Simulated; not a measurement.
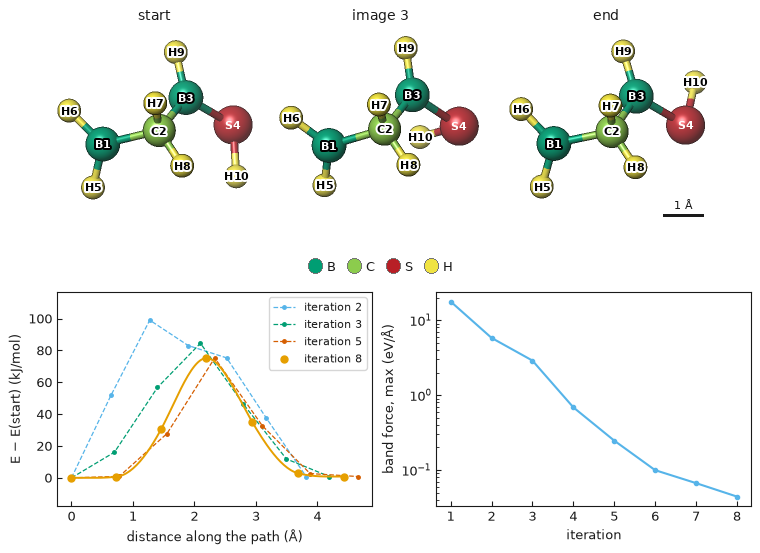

A nudged-elastic-band calculation for CH₆B₂S. Images are numbered from 0 (start) to 6 (end). The plot follows the band through its iterations. Style: ball-and-stick. Shown at a tilt.

Computed with RKS r2SCAN/6-31G. Run with 5 movable images; climbing image; force threshold 0.05 eV/Å; iteration limit 60; starting path through a guess of the saddle point.

Judge this run.

The run is converged, with reservations. The band converged in 8 iterations. The largest component of the band force went from 18 to 0.044 eV/Å. The climbing image converged on the top of the path. Its vibrational analysis gives 2 imaginary modes over 30i cm⁻¹, so it isn't confirmed as a transition state. The first iteration put the highest image at 405.0 kJ/mol. The energy climbs by 75.2 kJ/mol to image 3 and then falls by 74.3 kJ/mol, so the end point sits at +0.8 kJ/mol.

The run took about 2.9 core-minutes on a shared host.
